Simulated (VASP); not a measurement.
# A VASP study of Nb4GaSe8 (PBEsol): structure first, properties next, part 3 of 4

What structure and properties does PBEsol give Nb4GaSe8, and how near are they to the measured ones? The start is a cell from a database of measured crystal structures.

VASP 6.6.1, plane waves and PAW; the level of theory is named at each step.

Still holding for the runs below: This run has no spin polarisation. Its electron count is odd, so without a moment it is a metal by construction.

So far. Step 3 (Second relaxation): It ends with a largest force of 0.005 eV/Å and a pressure of 0.00 GPa. The volume moved by under 0.01 %: the run met its threshold at the first step. Step 4 (Single point with fields (PBEsol)): In this run the pressure is 0.00 GPa, small enough to go on. The relaxed cell has a = 10.357 Å (conventional setting).

## (5) Bands along the symmetry lines (PBEsol)

Level of this step: PBEsol; plane waves and PAW (Nb_sv, Ga_d, Se) (VASP).

Levels along the symmetry lines show where the bands peak and cross; KPOINTS_OPT computes them in the converged potential.

INCAR reads:

```
SYSTEM = Nb4GaSe8
PREC = Accurate
ENCUT = 400
EDIFF = 1E-06
NELM = 100
ISMEAR = 0
SIGMA = 0.05
LREAL = .FALSE.
ALGO = Normal
GGA = PS
NBANDS = 87
LASPH = .TRUE.
LORBIT = 11
LWAVE = .FALSE.
LCHARG = .FALSE.
KPAR = 8
```

POSCAR reads:

```
Nb4GaSe8
1.0
    0.0000000000      5.1783004185      5.1783004185
    5.1783004185      0.0000000000      5.1783004185
    5.1783004185      5.1783004185      0.0000000000
Nb Ga Se
4 1 8
Direct
    0.3969568756      0.3969568756      0.3969568756
    0.8091293732      0.3969568756      0.3969568756
    0.3969568756      0.3969568756      0.8091293732
    0.3969568756      0.8091293732      0.3969568756
    0.0000000000      0.0000000000      0.0000000000
    0.6361104527      0.6361104527      0.6361104527
    0.0916686420      0.6361104527      0.6361104527
    0.6361104527      0.6361104527      0.0916686420
    0.6361104527      0.0916686420      0.6361104527
    0.1353141680      0.1353141680      0.1353141680
    0.5940574959      0.1353141680      0.1353141680
    0.1353141680      0.1353141680      0.5940574959
    0.1353141680      0.5940574959      0.1353141680
```

KPOINTS reads:

```
Automatic mesh
0
Gamma
4 4 4
0 0 0
```

KPOINTS_OPT reads:

```
Line mode
12
Line-mode
Reciprocal
  0.00000000   0.00000000   0.00000000 GAMMA
  0.50000000   0.00000000   0.50000000 X

  0.50000000   0.00000000   0.50000000 X
  0.50000000   0.25000000   0.75000000 W

  0.50000000   0.25000000   0.75000000 W
  0.37500000   0.37500000   0.75000000 K

  0.37500000   0.37500000   0.75000000 K
  0.00000000   0.00000000   0.00000000 GAMMA

  0.00000000   0.00000000   0.00000000 GAMMA
  0.50000000   0.50000000   0.50000000 L

  0.50000000   0.50000000   0.50000000 L
  0.62500000   0.25000000   0.62500000 U

  0.62500000   0.25000000   0.62500000 U
  0.50000000   0.25000000   0.75000000 W

  0.50000000   0.25000000   0.75000000 W
  0.50000000   0.50000000   0.50000000 L

  0.50000000   0.50000000   0.50000000 L
  0.37500000   0.37500000   0.75000000 K

  0.62500000   0.25000000   0.62500000 U
  0.50000000   0.00000000   0.50000000 X
```

The projector-augmented-wave data sets are Nb_sv, Ga_d and Se (PBE family, release 64).

On the command line:

```
> mpirun -np 8 vasp_std
```

Log:

```text
[... set-up lines as in an earlier step ...]
 entering main loop
       N       E                     dE             d eps       ncg     rms          rms(c)
DAV:   1     0.110384370518E+04    0.11038E+04   -0.43936E+04  1472   0.114E+03
DAV:   2     0.654295005561E+02   -0.10384E+04   -0.95805E+03  1528   0.407E+02
DAV:   3    -0.795911241570E+02   -0.14502E+03   -0.13767E+03  1978   0.130E+02
DAV:   4    -0.925798835204E+02   -0.12989E+02   -0.12783E+02  2192   0.384E+01
DAV:   5    -0.933470944563E+02   -0.76721E+00   -0.76421E+00  2296   0.762E+00    0.177E+01
DAV:   6    -0.893477617891E+02    0.39993E+01   -0.86562E+00  2040   0.195E+01    0.681E+00
DAV:   7    -0.889678147571E+02    0.37995E+00   -0.17850E+00  1792   0.482E+00    0.415E+00
DAV:   8    -0.889270734905E+02    0.40741E-01   -0.46935E-01  2016   0.234E+00    0.167E+00
DAV:   9    -0.889253793218E+02    0.16942E-02   -0.54093E-02  2128   0.945E-01    0.521E-01
DAV:  10    -0.889257128853E+02   -0.33356E-03   -0.69730E-03  1944   0.361E-01    0.156E-01
DAV:  11    -0.889257499871E+02   -0.37102E-04   -0.81111E-04  1984   0.123E-01    0.633E-02
DAV:  12    -0.889258094026E+02   -0.59416E-04   -0.16234E-04  1712   0.472E-02    0.235E-02
DAV:  13    -0.889258103868E+02   -0.98422E-06   -0.18830E-05  2288   0.194E-02    0.115E-02
DAV:  14    -0.889258120622E+02   -0.16754E-05   -0.37274E-06  1480   0.732E-03    0.269E-03
DAV:  15    -0.889258121092E+02   -0.46986E-07   -0.17942E-07  1072   0.265E-03
   1 F= -.88925812E+02 E0= -.88920639E+02  d E =-.103456E-01
 Start KPOINTS_OPT (optional k-point list driver)
k-point batch [1-8\120]
       N       E                     dE             ncg
DAV:   1     0.103086842848E+04   -0.36750E+04     1486
DAV:   2    -0.709617136677E+04   -0.81270E+04     1536
DAV:   3    -0.823368370608E+04   -0.11375E+04     1962
DAV:   4    -0.833735007199E+04   -0.10367E+03     2208
DAV:   5    -0.834305286858E+04   -0.57028E+01     2232
DAV:   6    -0.834323027349E+04   -0.17740E+00     2148
DAV:   7    -0.834323580578E+04   -0.55323E-02     2048
DAV:   8    -0.834323615106E+04   -0.34528E-03     2147
DAV:   9    -0.834323616598E+04   -0.14927E-04     1808
DAV:  10    -0.834323616706E+04   -0.10791E-05     1321
DAV:  11    -0.834323616716E+04   -0.96867E-07     1040
[...]
k-point batch [113-120\120]
       N       E                     dE             ncg
DAV:   1     0.114164054963E+04   -0.14173E+05     1470
DAV:   2    -0.714413271708E+04   -0.82858E+04     1520
DAV:   3    -0.826957952668E+04   -0.11254E+04     1986
DAV:   4    -0.837469991567E+04   -0.10512E+03     2248
DAV:   5    -0.838022318870E+04   -0.55233E+01     2224
DAV:   6    -0.838040456647E+04   -0.18138E+00     2352
DAV:   7    -0.838040817395E+04   -0.36075E-02     2104
DAV:   8    -0.838040840301E+04   -0.22906E-03     2192
DAV:   9    -0.838040841313E+04   -0.10118E-04     1848
DAV:  10    -0.838040841381E+04   -0.68362E-06     1360
```

Wall time 2.6 min (8 MPI ranks of Intel Xeon 6975P-C (Granite Rapids), shared host); peak memory 3.6 GiB.

OUTCAR, selected parts (step 5):

```text
   k-points           NKPTS =      8   k-points in BZ     NKDIM =      8   number of bands    NBANDS=     87

   NELECT =     113.0000    total number of electrons

 E-fermi :   6.1619

 k-point     2 :       0.2500    0.0000    0.0000
  band No.  band energies     occupation
    ...
     52       4.5467      2.00000
     53       4.9239      2.00000
     54       4.9239      2.00000
     55       5.3913      2.00000
     56       5.3913      2.00000
     57       6.3492      0.00000
     58       6.3492      0.00000
     59       6.3544      0.00000
     60       7.0723      0.00000
     61       8.1327      0.00000
    ...

  Total       -0.0061179     -0.0061179     -0.0061179      0.0000000      0.0000000      0.0000000
  in kB       -0.0352955     -0.0352955     -0.0352955      0.0000000      0.0000000      0.0000000
  external PRESSURE =      -0.0352955 kB  Pullay stress =       0.0000000 kB

 POSITION                                       TOTAL-FORCE (eV/Angst)
 -----------------------------------------------------------------------------------
      4.11112      4.11112      4.11112        -0.000003     -0.000003     -0.000003
      4.11112      6.24548      6.24548        -0.000003      0.000003      0.000003
      6.24548      6.24548      4.11112         0.000003      0.000003     -0.000003
      6.24548      4.11112      6.24548         0.000003     -0.000003      0.000003
      0.00000      0.00000      0.00000        -0.000000     -0.000000     -0.000000
      6.58794      6.58794      6.58794         0.002973      0.002973      0.002973
      6.58794      3.76866      3.76866         0.002973     -0.002973     -0.002973
      3.76866      3.76866      6.58794        -0.002973     -0.002973      0.002973
      3.76866      6.58794      3.76866        -0.002973      0.002973     -0.002973
      1.40139      1.40139      1.40139        -0.002461     -0.002461     -0.002461
      1.40139      3.77691      3.77691        -0.002461      0.002461      0.002461
      3.77691      3.77691      1.40139         0.002461      0.002461     -0.002461
      3.77691      1.40139      3.77691         0.002461     -0.002461      0.002461
 -----------------------------------------------------------------------------------
    total drift:                                0.000001      0.000001      0.000000

  FREE ENERGIE OF THE ION-ELECTRON SYSTEM (eV)
  ---------------------------------------------------
  free  energy   TOTEN  =       -88.9258121092 eV

  energy  without entropy=      -88.9154664989  energy(sigma->0) =      -88.92063930

[... 10 parts as in an earlier step ...]

[... 6 further parts left out ...]
```

Spin-orbit coupling is off here; it would split degenerate levels.

This step gave:

```
bands    : 87
pressure : -0.003530 GPa
```

The electronic bands at the labelled points (eV, zero at the Fermi level; # counts the bands kept):

| point | #25 | #26 | #27 | #28 | #29 | #30 | #31 | #32 |
| --- | --- | --- | --- | --- | --- | --- | --- | --- |
| Γ | -0.97 | -0.97 | -0.97 | 0.10 | 0.10 | 0.10 | 0.71 | 2.23 |
| X | -1.48 | -0.50 | -0.47 | -0.24 | 0.36 | 0.36 | 1.32 | 1.81 |
| W | -1.03 | -0.60 | -0.49 | -0.03 | 0.19 | 0.30 | 1.64 | 1.91 |
| K | -1.20 | -0.55 | -0.53 | -0.07 | 0.27 | 0.29 | 1.48 | 1.86 |
| Γ | -0.97 | -0.97 | -0.97 | 0.10 | 0.10 | 0.10 | 0.71 | 2.23 |
| L | -1.51 | -0.66 | -0.66 | 0.15 | 0.21 | 0.21 | 0.94 | 1.94 |
| U | -1.20 | -0.55 | -0.53 | -0.07 | 0.27 | 0.29 | 1.48 | 1.86 |
| W | -1.03 | -0.60 | -0.49 | -0.03 | 0.19 | 0.30 | 1.64 | 1.91 |
| L | -1.51 | -0.66 | -0.66 | 0.15 | 0.21 | 0.21 | 0.94 | 1.94 |
| K | -1.20 | -0.55 | -0.53 | -0.07 | 0.27 | 0.29 | 1.48 | 1.86 |
| jump to U | -1.20 | -0.55 | -0.53 | -0.07 | 0.27 | 0.29 | 1.48 | 1.86 |
| X | -1.48 | -0.50 | -0.47 | -0.24 | 0.36 | 0.36 | 1.32 | 1.81 |

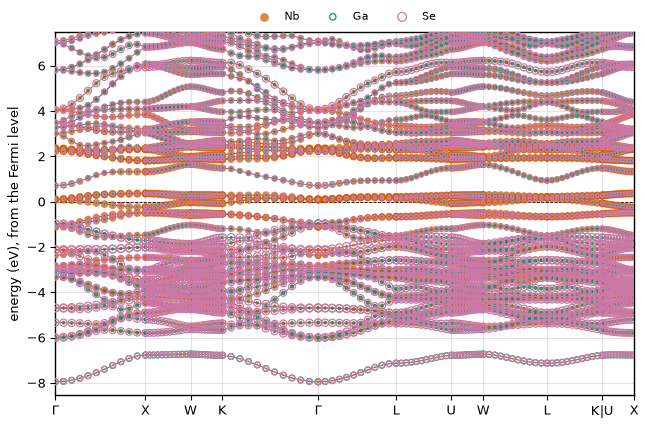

Electronic bands along the path; dots are coloured as in the legend, and their area grows with the weight.

There is no gap at this level.

## (6) Total and projected DOS (PBEsol)

A density of states needs more k-points than a total energy; ISMEAR = -5 takes tetrahedra, and LORBIT projects the states on the PAW spheres. The mesh is finer than in the run before.

INCAR, as its differences from that of step 5:

```diff
@@ -5,3 +5,3 @@
 NELM = 100
-ISMEAR = 0
+ISMEAR = -5
 SIGMA = 0.05
@@ -16 +16,2 @@
 KPAR = 8
+NEDOS = 2001
```

POSCAR is that of step 5.

KPOINTS reads:

```
Automatic mesh
0
Gamma
6 6 6
0 0 0
```

On the command line:

```
> mpirun -np 8 vasp_std
```

Log:

```text
[... set-up lines as in an earlier step ...]
 entering main loop
       N       E                     dE             d eps       ncg     rms          rms(c)
DAV:   1     0.108953465956E+04    0.10895E+04   -0.43926E+04  2944   0.114E+03
DAV:   2     0.610189120870E+02   -0.10285E+04   -0.95163E+03  3072   0.399E+02
DAV:   3    -0.801008667929E+02   -0.14112E+03   -0.13386E+03  3972   0.128E+02
DAV:   4    -0.925646854343E+02   -0.12464E+02   -0.12249E+02  4368   0.372E+01
DAV:   5    -0.933397412584E+02   -0.77506E+00   -0.77181E+00  4600   0.769E+00    0.177E+01
DAV:   6    -0.893396714574E+02    0.40001E+01   -0.86935E+00  4145   0.196E+01    0.683E+00
DAV:   7    -0.889616823361E+02    0.37799E+00   -0.17741E+00  3568   0.482E+00    0.415E+00
DAV:   8    -0.889208499732E+02    0.40832E-01   -0.46985E-01  4120   0.234E+00    0.168E+00
DAV:   9    -0.889191083151E+02    0.17417E-02   -0.53621E-02  4168   0.949E-01    0.514E-01
DAV:  10    -0.889195015355E+02   -0.39322E-03   -0.72593E-03  3952   0.369E-01    0.155E-01
DAV:  11    -0.889195394833E+02   -0.37948E-04   -0.80248E-04  3904   0.123E-01    0.616E-02
DAV:  12    -0.889196014982E+02   -0.62015E-04   -0.15213E-04  3424   0.464E-02    0.238E-02
DAV:  13    -0.889196018352E+02   -0.33699E-06   -0.17579E-05  4456   0.188E-02    0.112E-02
DAV:  14    -0.889196032952E+02   -0.14600E-05   -0.39490E-06  2992   0.753E-03    0.285E-03
DAV:  15    -0.889196033650E+02   -0.69809E-07   -0.18663E-07  2080   0.277E-03
   1 F= -.88919603E+02 E0= -.88919603E+02  d E =0.000000E+00
 -----------------------------------------------------------------------------
|                                                                             |
|           W    W    AA    RRRRR   N    N  II  N    N   GGGG   !!!           |
|           W    W   A  A   R    R  NN   N  II  NN   N  G    G  !!!           |
|           W    W  A    A  R    R  N N  N  II  N N  N  G       !!!           |
|           W WW W  AAAAAA  RRRRR   N  N N  II  N  N N  G  GGG   !            |
|           WW  WW  A    A  R   R   N   NN  II  N   NN  G    G                |
|           W    W  A    A  R    R  N    N  II  N    N   GGGG   !!!           |
|                                                                             |
|     Tetrahedron method does not include variations of the Fermi             |
|     occupations, so forces and stress will be inaccurate. We suggest        |
|     using a different smearing scheme ISMEAR = 1 or 2 for metals in         |
|     relaxations.                                                            |
|                                                                             |
 -----------------------------------------------------------------------------
```

Wall time 39 s (8 MPI ranks); peak memory 3.7 GiB.

OUTCAR, selected parts (step 6):

```text
   k-points           NKPTS =     16   k-points in BZ     NKDIM =     16   number of bands    NBANDS=     87

   NELECT =     113.0000    total number of electrons

 E-fermi :   6.1916

 k-point     1 :       0.0000    0.0000    0.0000
  band No.  band energies     occupation
    ...
     52       5.0576      2.00000
     53       5.0576      2.00000
     54       5.1875      2.00000
     55       5.1875      2.00000
     56       5.1875      2.00000
     57       6.2609      0.00464
     58       6.2609      0.00000
     59       6.2609      0.00000
     60       6.8716      0.00000
     61       8.3926      0.00000
    ...

  Total       -0.0182038     -0.0182038     -0.0182038      0.0000000      0.0000000     -0.0000000
  in kB       -0.1050223     -0.1050223     -0.1050223      0.0000000      0.0000000     -0.0000000
  external PRESSURE =      -0.1050223 kB  Pullay stress =       0.0000000 kB

 POSITION                                       TOTAL-FORCE (eV/Angst)
 -----------------------------------------------------------------------------------
      4.11112      4.11112      4.11112        -0.001355     -0.001355     -0.001355
      4.11112      6.24548      6.24548        -0.001355      0.001355      0.001355
      6.24548      6.24548      4.11112         0.001355      0.001355     -0.001355
      6.24548      4.11112      6.24548         0.001355     -0.001355      0.001355
      0.00000      0.00000      0.00000         0.000000      0.000000      0.000000
      6.58794      6.58794      6.58794         0.001854      0.001854      0.001854
      6.58794      3.76866      3.76866         0.001854     -0.001854     -0.001854
      3.76866      3.76866      6.58794        -0.001854     -0.001854      0.001854
      3.76866      6.58794      3.76866        -0.001854      0.001854     -0.001854
      1.40139      1.40139      1.40139         0.001785      0.001785      0.001785
      1.40139      3.77691      3.77691         0.001785     -0.001785     -0.001785
      3.77691      3.77691      1.40139        -0.001785     -0.001785      0.001785
      3.77691      1.40139      3.77691        -0.001785      0.001785     -0.001785
 -----------------------------------------------------------------------------------
    total drift:                                0.000001      0.000001      0.000000

  FREE ENERGIE OF THE ION-ELECTRON SYSTEM (eV)
  ---------------------------------------------------
  free  energy   TOTEN  =       -88.9196033650 eV

  energy  without entropy=      -88.9196033650  energy(sigma->0) =      -88.91960337

[... 6 parts as in an earlier step ...]

[... 10 further parts left out ...]
```

With tetrahedra the forces and stress of a metal are not exact derivatives of the energy.

This step gave:

- irreducible k-points: 16
- free energy (TOTEN): -88.9196 eV
- Fermi energy: 6.192 eV
- pressure: -0.01050 GPa
- DOS at the Fermi level: 9.187 states/eV/cell

The density of states has structure finer than the step of the table below, so its rows give means over 1 eV, whole bins alone (the curve runs from -12.0 to 2.22 eV). Peaks (eV: height): total -3.0: 26.3, -0.6: 19.5, 0.3: 27.8, 1.9: 26.8; Se p -3.5: 6.61, -3.0: 9.99, -2.7: 7.18, -2.1: 7.72; Nb d -3.0: 4.90, -0.6: 10.5, 0.3: 17.2, 1.9: 15.2; Se s -3.5: 0.276, -3.0: 0.255, 1.4: 0.313, 1.9: 0.850; Ga p -4.0: 0.344, -3.0: 0.268, -2.7: 0.278, 1.9: 0.678.

States under -12.0 eV and over 2.2 eV are left out. Density of states against energy, zero at the Fermi level; means over each step; 7 of 9 lines; values in states/eV/cell:

| energy (eV) | total | Se p | Nb d | Se s | Ga p | Se d | Nb p |
| --- | --- | --- | --- | --- | --- | --- | --- |
| -9 | 0 | 0 | 0 | 0 | 0 | 0 | 0 |
| -8 | 0.243 | 0.0589 | 0.00578 | 0.00648 | 5.3e-4 | 5.3e-4 | 5.9e-4 |
| -7 | 1.76 | 0.407 | 0.0399 | 0.0897 | 0.00527 | 0.00815 | 0.00638 |
| -6 | 2.39 | 0.797 | 0.226 | 0.0126 | 0.0483 | 0.00536 | 0.0137 |
| -5 | 9.95 | 3.40 | 0.884 | 0.115 | 0.117 | 0.0354 | 0.101 |
| -4 | 8.36 | 2.97 | 1.15 | 0.128 | 0.155 | 0.0501 | 0.0969 |
| -3 | 15.8 | 6.07 | 2.67 | 0.149 | 0.173 | 0.115 | 0.260 |
| -2 | 8.97 | 3.87 | 1.16 | 0.0627 | 0.102 | 0.0629 | 0.169 |
| -1 | 6.58 | 1.34 | 2.85 | 0.0343 | 0.0547 | 0.0906 | 0.0391 |
| 0 | 6.08 | 0.466 | 3.74 | 0.0290 | 0.0508 | 0.111 | 0.0142 |
| 1 | 1.97 | 0.223 | 0.706 | 0.133 | 0.0478 | 0.0551 | 0.00915 |

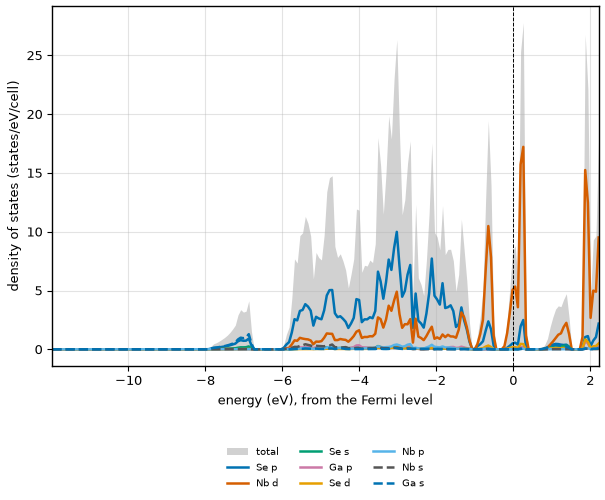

Density of states against energy.

The finer mesh and the other smearing move the Fermi level by +0.03 eV from the 4×4×4 run, a small shift, which tests the Fermi level alone. Of the states within 0.3 eV of the Fermi level, the largest shares in the PAW spheres are Nb d 61 % and Se p 8 %. The rest lies in smaller channels or between the spheres.

(Continued in part 4 of 4.)

[Lines on the potential files, build, host, timing and source positions are cut from VASP's logs without a mark.]

[Logs are printed without paths, hosts, clocks, repeated set-up lines and the standing remarks that a program may print on its own settings, such as how far it seeks lower states.]

[Hosts, paths, dates, database ids (printed as entryN), source tags and the programs' standing remarks are cut or masked in the printed files.]

[A measured line is paired with the nearest computed mode of its activity, which favours agreement.]

[In band tables of VASP the shares of atoms and orbitals are scaled to a sum of 1 inside the atoms' spheres.]
